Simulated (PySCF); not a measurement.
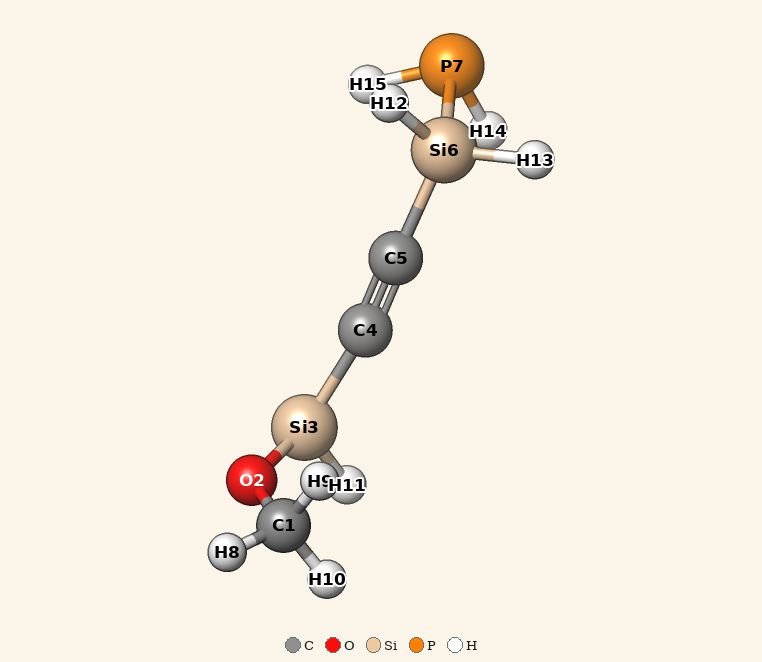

State: neutral, doublet. The geometry was computed by an optimisation with GFN2-xTB. No frequency run is at hand to confirm it as a minimum. Method: UKS B3LYP, pcH-1 on C H O P Si, non-relativistic (PySCF 2.14.0). Fermi-contact and spin-dipolar terms alone, no spin-orbit part.

Question: Which nucleus has the largest dipolar (anisotropic) hyperfine coupling?

Answer: 29Si at Si3: principal values −154.4, 76.6, 77.8 MHz.

List the isotropic and dipolar parts for the nuclei with the largest dipolar parts, one of each equivalent set.

```json
{"atom": "Si3", "isotope": "29Si", "a_iso (MHz)": "−550.9", "dipolar part (MHz)": "−154.4, 76.6, 77.8"}
{"atom": "C5", "isotope": "13C", "a_iso (MHz)": "18.9", "dipolar part (MHz)": "−16.8, −14.2, 31.0"}
{"atom": "C4", "isotope": "13C", "a_iso (MHz)": "21.6", "dipolar part (MHz)": "−12.1, 0.0, 12.1"}
{"atom": "O2", "isotope": "17O", "a_iso (MHz)": "−79.8", "dipolar part (MHz)": "−9.7, 4.3, 5.4"}
{"atom": "H11", "isotope": "1H", "a_iso (MHz)": "49.9", "dipolar part (MHz)": "−9.2, 0.8, 8.5"}
{"atom": "P7", "isotope": "31P", "a_iso (MHz)": "−1.4", "dipolar part (MHz)": "−3.5, −3.3, 6.8"}
{"atom": "C1", "isotope": "13C", "a_iso (MHz)": "34.5", "dipolar part (MHz)": "−2.7, −2.5, 5.2"}
{"atom": "H10", "isotope": "1H", "a_iso (MHz)": "−1.3", "dipolar part (MHz)": "−2.3, −1.1, 3.4"}
```

The geometry is semi-empirical. Around P, Si such bond lengths and angles can be off by a tenth of an ångström or more and by several degrees, and values that hang on the shape move with them.

Time and hardware: the PySCF run behind this (15 atoms in its input) needed 2.1 min of wall time on one thread of Arm Neoverse V2, with a peak memory of 0.98 GiB. The host was shared with other jobs, which can slow a run.
